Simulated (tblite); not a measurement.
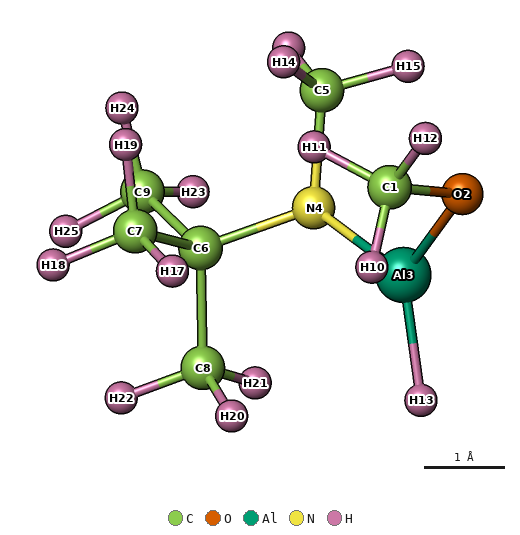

Figure 1. The input geometry (ball-and-stick view, seen at a tilt; atoms are numbered from 1 in the order of the input). Sticks mark near contacts. Bond lengths as drawn: Al–H 1.59 Å, Al–N 1.96 Å, Al–O 1.84 Å, C–C 1.54 to 1.55 Å, C–H 1.10 to 1.12 Å, C–N 1.48 to 1.51 Å and C–O 1.42 Å.

**Geometry relaxation, with input and output: C6H16AlNO (part 1 of 4)**

System: C6H16AlNO, SMILES C[O][AlH][N](C)C(C)(C)C.
Method: GFN2-xTB geometry optimisation, gas phase (tblite 0.8.0).

It belongs to a series of runs on one base structure; here: H on N replaced by tBu.

The input
```
{"job": {"kind": "relax", "xc": "GFN2-xTB", "basis": "xTB"}, "charge": 0, "multiplicity": 1}
C      3.457300    -0.044900     0.300600
O      3.009500     1.064200    -0.462200
Al     1.409500     0.647900    -1.265100
N     -0.279900     0.959700    -0.319400
C      0.006200     1.746200     0.905000
C     -1.165000    -0.240200    -0.085900
C     -0.477800    -1.318700     0.786700
C     -1.535600    -0.862800    -1.441700
C     -2.481300     0.179700     0.598100
H      3.620800    -0.931700    -0.341000
H      2.726200    -0.285200     1.114000
H      4.411600     0.214600     0.781300
H      1.385400    -0.020300    -2.705700
H      0.567900     1.157000     1.652200
H      0.612100     2.650300     0.639300
H     -0.925100     2.157100     1.352300
H      0.469000    -1.673900     0.336800
H     -1.148500    -2.208300     0.901800
H     -0.260400    -0.940200     1.815600
H     -0.662200    -1.340200    -1.931100
H     -1.954900    -0.083800    -2.122200
H     -2.308500    -1.661100    -1.319800
H     -2.926600     1.059600     0.079800
H     -2.337700     0.443400     1.662500
H     -3.222800    -0.644100     0.591400
```

The first line tells a small driver script what to run in tblite; the rest is the geometry in Å.

Run as:
```bash
OMP_NUM_THREADS=1 python <driver script> task.json out
```

What the program printed
```
step      E/eV     max force
  0    -791.85597    2.282
  1    -792.06697    1.855
  2    -792.29012    0.834
  3    -792.36704    0.859
  4    -792.46607    0.524
  5    -792.49440    0.492
  6    -792.54987    0.656
  7    -792.57182    0.608
  8    -792.59584    0.396
  9    -792.61296    0.356
 10    -792.63942    0.629
 11    -792.66996    0.740
 12    -792.71426    0.634
 13    -792.76536    0.608
 14    -792.81800    0.500
 15    -792.86969    0.768
 16    -792.90331    0.685
 17    -792.92857    0.357
 18    -792.95141    0.478
 19    -792.97176    0.473
 20    -792.99224    0.529
 21    -793.01175    0.371
 22    -793.03100    0.279
 23    -793.04395    0.353
 24    -793.05655    0.285
 25    -793.06340    0.157
 26    -793.06875    0.166
 27    -793.07279    0.166
 28    -793.07668    0.163
 29    -793.08201    0.164
 30    -793.08843    0.180
 31    -793.09633    0.161
 32    -793.10243    0.159
 33    -793.10660    0.140
 34    -793.11047    0.113
 35    -793.11493    0.125
 36    -793.11947    0.139
 37    -793.12391    0.170
 38    -793.12908    0.193
 39    -793.13640    0.201
 40    -793.14648    0.246
 41    -793.15703    0.302
 42    -793.16594    0.267
 43    -793.17385    0.191
 44    -793.18179    0.257
 45    -793.19120    0.253
 46    -793.20017    0.189
 47    -793.20727    0.124
 48    -793.21262    0.137
 49    -793.21708    0.172
 50    -793.21953    0.140
 51    -793.22300    0.121
 52    -793.22526    0.118
 53    -793.22901    0.106
 54    -793.23182    0.133
 55    -793.23521    0.134
 56    -793.23738    0.102
 57    -793.23934    0.104
 58    -793.24121    0.093
 59    -793.24296    0.088
 60    -793.24408    0.074
 61    -793.24490    0.061
 62    -793.24594    0.080
 63    -793.24764    0.126
 64    -793.25000    0.164
 65    -793.25270    0.117
 66    -793.25542    0.116
 67    -793.25802    0.117
 68    -793.26055    0.108
 69    -793.26268    0.083
 70    -793.26405    0.074
 71    -793.26510    0.076
 72    -793.26637    0.088
 73    -793.26804    0.099
 74    -793.26981    0.085
 75    -793.27164    0.085
 76    -793.27374    0.089
 77    -793.27622    0.089
 78    -793.27885    0.107
 79    -793.28119    0.097
 80    -793.28326    0.101
 81    -793.28497    0.095
 82    -793.28652    0.076
 83    -793.28798    0.057
 84    -793.28903    0.052
 85    -793.28985    0.056
 86    -793.29100    0.064
 87    -793.29245    0.085
 88    -793.29448    0.108
 89    -793.29706    0.147
 90    -793.30036    0.155
 91    -793.30415    0.145
 92    -793.30824    0.132
 93    -793.31188    0.129
 94    -793.31510    0.100
 95    -793.31763    0.095
 96    -793.31963    0.106
 97    -793.32092    0.072
 98    -793.32198    0.066
 99    -793.32291    0.064
100    -793.32405    0.085
101    -793.32553    0.097
102    -793.32753    0.104
103    -793.33007    0.095
104    -793.33288    0.107
105    -793.33581    0.103
106    -793.33870    0.117
107    -793.34198    0.105
108    -793.34451    0.105
109    -793.34663    0.118
110    -793.34811    0.091
111    -793.34947    0.065
112    -793.35073    0.065
113    -793.35166    0.075
114    -793.35304    0.072
115    -793.35494    0.083
116    -793.35707    0.101
117    -793.35928    0.118
118    -793.36156    0.101
119    -793.36407    0.092
120    -793.36586    0.086
121    -793.36701    0.060
122    -793.36774    0.055
123    -793.36823    0.049
124    -793.36865    0.042
125    -793.36902    0.040
126    -793.36929    0.030
127    -793.36948    0.024
128    -793.36962    0.021
129    -793.36973    0.018
130    -793.36984    0.018
131    -793.36992    0.022
132    -793.37000    0.021
133    -793.37007    0.018
134    -793.37014    0.014
135    -793.37021    0.015
136    -793.37025    0.019
137    -793.37029    0.015
138    -793.37035    0.018
139    -793.37041    0.015
140    -793.37048    0.022
141    -793.37054    0.019
142    -793.37061    0.020
143    -793.37069    0.018
144    -793.37077    0.021
145    -793.37082    0.021
146    -793.37086    0.012
147    -793.37089    0.011
148    -793.37094    0.015
149    -793.37100    0.018
150    -793.37104    0.017
151    -793.37109    0.012
152    -793.37113    0.014
153    -793.37118    0.014
154    -793.37123    0.013
155    -793.37126    0.011
156    -793.37128    0.010
```

Trajectory as extended XYZ (Å, eV, eV/Å), 33 of the 157 frames kept, from step=0 to step=156
```
25
Properties=species:S:1:pos:R:3:forces:R:3 step=0 energy=-791.85597
C     3.4573   -0.0449    0.3006    0.0510  -0.0180   0.4190
O     3.0095    1.0642   -0.4622   -1.8650  -0.9530  -0.9060
Al    1.4095    0.6479   -1.2651   -0.0540   0.7260   0.6490
N    -0.2799    0.9597   -0.3194    0.9560  -1.0930   0.0370
C     0.0062    1.7462    0.9050   -0.1600   0.4610  -0.2420
C    -1.1650   -0.2402   -0.0859    0.2780   0.3410   0.0480
C    -0.4778   -1.3187    0.7867   -0.2850  -0.4040   0.5770
C    -1.5356   -0.8628   -1.4417   -0.2470  -0.1480  -0.5570
C    -2.4813    0.1797    0.5981   -0.5250   0.3870   0.2990
H     3.6208   -0.9317   -0.3410   -0.1210   0.2150   0.3630
H     2.7262   -0.2852    1.1140    0.4750  -0.0660  -0.5290
H     4.4116    0.2146    0.7813   -0.1140   0.0380  -0.1260
H     1.3854   -0.0203   -2.7057    0.1680   0.3310   0.6580
H     0.5679    1.1570    1.6522   -0.2600   0.3780  -0.0460
H     0.6121    2.6503    0.6393   -0.2220  -0.7900  -0.0060
H    -0.9251    2.1571    1.3523    0.4180  -0.4270  -0.1860
H     0.4690   -1.6739    0.3368   -0.3770   0.3020   0.0600
H    -1.1485   -2.2083    0.9018    0.5110   0.7450  -0.1180
H    -0.2604   -0.9402    1.8156   -0.1660  -0.2460  -0.8470
H    -0.6622   -1.3402   -1.9311   -0.3700   0.4540   0.3030
H    -1.9549   -0.0838   -2.1222    0.4270  -0.5910   0.5410
H    -2.3085   -1.6611   -1.3198    0.5910   0.6720   0.0150
H    -2.9266    1.0596    0.0798    0.3450  -0.6700   0.3300
H    -2.3377    0.4434    1.6625    0.0450  -0.0750  -0.5660
H    -3.2228   -0.6441    0.5914    0.5020   0.4330  -0.1690
25
Properties=species:S:1:pos:R:3:forces:R:3 step=5 energy=-792.49440
C     3.4520   -0.0391    0.2986   -0.0430  -0.2580   0.1540
O     2.8410    0.9300   -0.5203   -0.0360   0.0080  -0.0160
Al    1.3383    0.7104   -1.2506   -0.0560   0.0060  -0.0820
N    -0.1912    0.8531   -0.2852   -0.3360   0.1560   0.0770
C     0.0038    1.7243    0.8786    0.0650   0.1400   0.2300
C    -1.1492   -0.2382   -0.0806   -0.0240  -0.0080   0.0770
C    -0.4973   -1.3165    0.7826    0.0290  -0.3180   0.2830
C    -1.5209   -0.8491   -1.4276   -0.0680  -0.0690  -0.3020
C    -2.4594    0.1933    0.5978   -0.2100   0.1520   0.0800
H     3.6212   -0.9305   -0.2989    0.1990  -0.2480   0.0180
H     2.7606   -0.3087    1.0971    0.0790  -0.1080   0.2160
H     4.4030    0.2628    0.7520   -0.1280   0.3980  -0.2600
H     1.4057    0.0427   -2.6002   -0.0540   0.0910  -0.2130
H     0.5420    1.2047    1.6712    0.0990  -0.0300   0.3030
H     0.6144    2.5937    0.6068    0.0040  -0.1200  -0.1970
H    -0.9192    2.1119    1.3183   -0.1080  -0.0720  -0.2750
H     0.4385   -1.6408    0.3298    0.0600   0.0030  -0.1300
H    -1.1423   -2.1836    0.8946   -0.0700  -0.0430  -0.0250
H    -0.2708   -0.9420    1.7787   -0.0360   0.0540   0.0020
H    -0.6596   -1.2997   -1.9128    0.1670   0.0570   0.0580
H    -1.9270   -0.0981   -2.1001    0.0540   0.1320   0.0550
H    -2.2781   -1.6236   -1.3048    0.0720   0.0180   0.0700
H    -2.9123    1.0402    0.0862    0.1160   0.0440  -0.0380
H    -2.3229    0.4510    1.6460    0.0850   0.0170  -0.0430
H    -3.1812   -0.6238    0.5664    0.1410  -0.0030  -0.0390
25
Properties=species:S:1:pos:R:3:forces:R:3 step=10 energy=-792.63942
C     3.4445   -0.0776    0.3079    0.1550   0.0320   0.0750
O     2.7623    0.8215   -0.5213   -0.0650  -0.1510  -0.0220
Al    1.2790    0.7215   -1.2616   -0.1540  -0.3260  -0.5160
N    -0.2176    0.8487   -0.2527    0.0790  -0.1330   0.0310
C     0.0059    1.7151    0.9091   -0.0790  -0.0130  -0.1610
C    -1.1579   -0.2492   -0.0633    0.0850   0.0600   0.0090
C    -0.5081   -1.3432    0.7943   -0.0180   0.0550  -0.0290
C    -1.5015   -0.8359   -1.4302    0.0280   0.0280   0.0580
C    -2.4616    0.2076    0.6007    0.0840  -0.0510  -0.0320
H     3.6864   -0.9867   -0.2496    0.0990   0.0450   0.0920
H     2.8151   -0.3573    1.1576    0.1440  -0.0160   0.0350
H     4.3570    0.3983    0.6613    0.1890  -0.0200   0.1210
H     1.3842    0.1070   -2.6599   -0.1680   0.2720   0.0380
H     0.5386    1.2378    1.7492   -0.1860   0.0490  -0.1540
H     0.6233    2.5428    0.5502    0.0380   0.1130   0.1520
H    -0.9513    2.1013    1.2512    0.0280   0.2110   0.2030
H     0.4250   -1.6384    0.3110   -0.0170  -0.0810   0.0500
H    -1.1576   -2.2085    0.8968    0.0250  -0.0080   0.0130
H    -0.2815   -0.9468    1.7802    0.0090  -0.0940   0.0560
H    -0.6141   -1.2616   -1.8921    0.0510   0.0290  -0.0020
H    -1.8978   -0.0631   -2.0815    0.0100   0.0370  -0.0210
H    -2.2469   -1.6152   -1.3023   -0.0180  -0.0780  -0.1300
H    -2.8779    1.0603    0.0722   -0.0370   0.0010  -0.0050
H    -2.3006    0.4675    1.6413   -0.0720   0.0090   0.0660
H    -3.1578   -0.6217    0.5551   -0.2070   0.0280   0.0720
25
Properties=species:S:1:pos:R:3:forces:R:3 step=15 energy=-792.86969
C     3.5112   -0.1021    0.3460   -0.1260  -0.1270  -0.1410
O     2.5945    0.5043   -0.5251    0.0350  -0.3300  -0.1290
Al    1.1773    0.5884   -1.3968    0.0830   0.0220   0.7630
N    -0.2130    0.8198   -0.2249   -0.1390   0.1060  -0.0390
C    -0.0388    1.7417    0.8957    0.1240   0.1010   0.0350
C    -1.1650   -0.2645   -0.0312   -0.0800  -0.1290   0.0040
C    -0.5297   -1.3754    0.8114    0.0580  -0.1410   0.0600
C    -1.4631   -0.8114   -1.4205    0.0290  -0.0300  -0.0830
C    -2.4720    0.2094    0.6100   -0.0300   0.0560   0.0430
H     3.8768   -1.0265   -0.1056    0.3040   0.0880  -0.1220
H     3.0151   -0.4179    1.2704    0.0280   0.3240   0.0440
H     4.3351    0.5838    0.5605   -0.0300  -0.0950   0.0250
H     1.2361    0.3233   -2.8842   -0.1170   0.1590  -0.0100
H     0.4275    1.3041    1.7844   -0.0020  -0.2820  -0.0030
H     0.6451    2.5155    0.5554    0.0410   0.2190  -0.0450
H    -0.9670    2.2148    1.2391    0.0170  -0.0290  -0.3130
H     0.3908   -1.6904    0.3225    0.1320   0.0330  -0.0090
H    -1.1632   -2.2496    0.9101   -0.2330  -0.0290  -0.0500
H    -0.2928   -1.0226    1.8087    0.0390   0.0990   0.0720
H    -0.5293   -1.1783   -1.8534    0.0260  -0.0160  -0.0420
H    -1.8360   -0.0045   -2.0473   -0.0440  -0.0580  -0.0490
H    -2.1800   -1.6271   -1.3928   -0.0370   0.0040  -0.0080
H    -2.8304    1.0753    0.0597   -0.1520  -0.0080   0.0190
H    -2.3147    0.4927    1.6465   -0.0380  -0.0250   0.0380
H    -3.2257   -0.5786    0.5849    0.1110   0.0880  -0.0600
25
Properties=species:S:1:pos:R:3:forces:R:3 step=20 energy=-792.99224
C     3.5461   -0.1383    0.3421    0.1140   0.0110  -0.0220
O     2.5539    0.2787   -0.5502    0.2790  -0.0150   0.1000
Al    1.1304    0.5358   -1.3465    0.2700  -0.0690  -0.4330
N    -0.2396    0.8222   -0.2092    0.0870   0.0470  -0.1060
C    -0.0344    1.7580    0.8900   -0.1390   0.0210  -0.0270
C    -1.1752   -0.2771   -0.0148    0.0060   0.1170  -0.0230
C    -0.5406   -1.4010    0.8226   -0.0400   0.0960   0.0220
C    -1.4433   -0.8076   -1.4191   -0.0890  -0.0300  -0.0550
C    -2.4752    0.2195    0.6178   -0.1410  -0.0250   0.0150
H     4.0331   -1.0284   -0.0663    0.0670  -0.0050   0.1330
H     3.1035   -0.3718    1.3175    0.0340  -0.0820  -0.1360
H     4.3035    0.6389    0.5075   -0.1200   0.0130  -0.2020
H     1.1434    0.4806   -2.8982   -0.0600   0.1290   0.5100
H     0.3774    1.2793    1.7887   -0.0170   0.1110  -0.0540
H     0.6613    2.5350    0.5499    0.0000  -0.2080   0.0850
H    -0.9712    2.2534    1.1543   -0.0400   0.0710   0.0880
H     0.3916   -1.7023    0.3354   -0.1120  -0.0370   0.0220
H    -1.2071   -2.2602    0.9051    0.0780   0.0920  -0.0040
H    -0.2951   -1.0408    1.8198   -0.0790  -0.0340  -0.0020
H    -0.4936   -1.1460   -1.8480   -0.0160  -0.0500   0.0350
H    -1.8176   -0.0017   -2.0445   -0.0340   0.0370  -0.0330
H    -2.1558   -1.6274   -1.4306    0.0110  -0.0620   0.0540
H    -2.8452    1.0792    0.0635    0.0170   0.0300   0.0270
H    -2.3273    0.4994    1.6573   -0.0040  -0.0110  -0.0090
H    -3.2338   -0.5533    0.5793   -0.0730  -0.1470   0.0170
25
Properties=species:S:1:pos:R:3:forces:R:3 step=24 energy=-793.05655
C     3.5940   -0.1657    0.3346    0.0570   0.0360  -0.0200
O     2.5697    0.1295   -0.5669    0.0640   0.0490  -0.0610
Al    1.1536    0.4925   -1.3379   -0.0210  -0.0170   0.2840
N    -0.2372    0.8292   -0.2241   -0.0100  -0.0900   0.0760
C    -0.0560    1.7645    0.8767    0.0060   0.0000  -0.0280
C    -1.1837   -0.2633   -0.0160   -0.0130  -0.0670  -0.0500
C    -0.5597   -1.3913    0.8258   -0.0010  -0.0050   0.0090
C    -1.4427   -0.8053   -1.4204   -0.0120   0.0030  -0.0340
C    -2.4951    0.2186    0.6208    0.0760  -0.0050  -0.0620
H     4.1581   -1.0366   -0.0116   -0.0030   0.0070   0.0640
H     3.1696   -0.3614    1.3237    0.0590  -0.1290  -0.0530
H     4.2682    0.6876    0.4291    0.0950   0.0390  -0.0820
H     1.0718    0.6139   -2.8300    0.0790   0.0670  -0.1500
H     0.3361    1.2849    1.7820   -0.1300   0.0590   0.0420
H     0.6760    2.5088    0.5611    0.0650   0.0160  -0.0250
H    -0.9844    2.2930    1.1128    0.0060  -0.0260   0.0640
H     0.3674   -1.7158    0.3499    0.0000   0.0300  -0.0700
H    -1.2243   -2.2480    0.9015   -0.0880   0.0150  -0.0090
H    -0.3143   -1.0571    1.8287   -0.0710   0.1090   0.0650
H    -0.4814   -1.1348   -1.8362   -0.0230  -0.0290   0.0240
H    -1.8130   -0.0003   -2.0490   -0.0580  -0.0010  -0.0480
H    -2.1375   -1.6394   -1.4438   -0.0380  -0.0240   0.0880
H    -2.8562    1.0860    0.0741   -0.0750  -0.0040   0.0000
H    -2.3400    0.4993    1.6602   -0.0360  -0.0590  -0.0290
H    -3.2501   -0.5648    0.5786    0.0700   0.0260   0.0040
```

The GFN2-xTB geometry optimisation behind this (25 atoms in its input) took 2.7 s (wall time) on one thread of Arm Neoverse N1, with a peak memory of 0.18 GiB. The host was shared, so the time is rough.
